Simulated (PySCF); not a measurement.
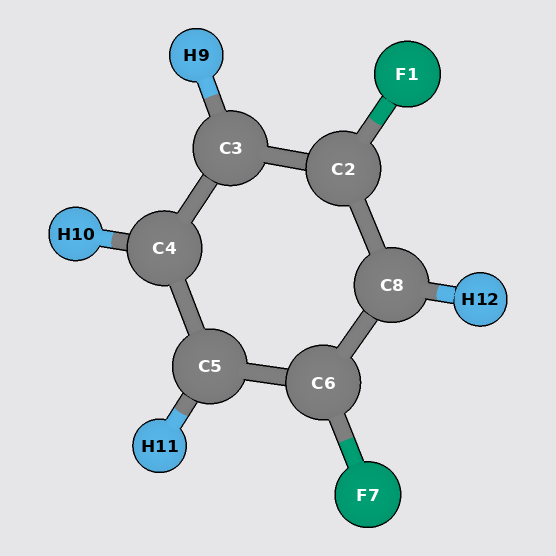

Every bond is drawn as one stick. The computed structure is the end point of a PBE0-D3(BJ)/def2-SVP optimisation. No frequency run is at hand to confirm it as a minimum. Level of theory: PBE0/pcSseg-0 (PySCF 2.14.0).

List the Mayer bond orders of C3–C4, C4–H10, C2–C3, C3–H9, F1–C2, C2–C8, C8–H12 (one bond of each equivalent set).

```json
{"bond": "C3–C4", "Mayer order": "1.46", "length (Å)": "1.394"}
{"bond": "C4–H10", "Mayer order": "0.91", "length (Å)": "1.092"}
{"bond": "C2–C3", "Mayer order": "1.39", "length (Å)": "1.390"}
{"bond": "C3–H9", "Mayer order": "0.91", "length (Å)": "1.091"}
{"bond": "F1–C2", "Mayer order": "0.83", "length (Å)": "1.330"}
{"bond": "C2–C8", "Mayer order": "1.37", "length (Å)": "1.390"}
{"bond": "C8–H12", "Mayer order": "0.89", "length (Å)": "1.090"}
```

Time and hardware: the PBE0/pcSseg-0 NMR shielding run behind this (12 atoms in its input) took 5.1 s of wall time on one thread (processor not recorded).
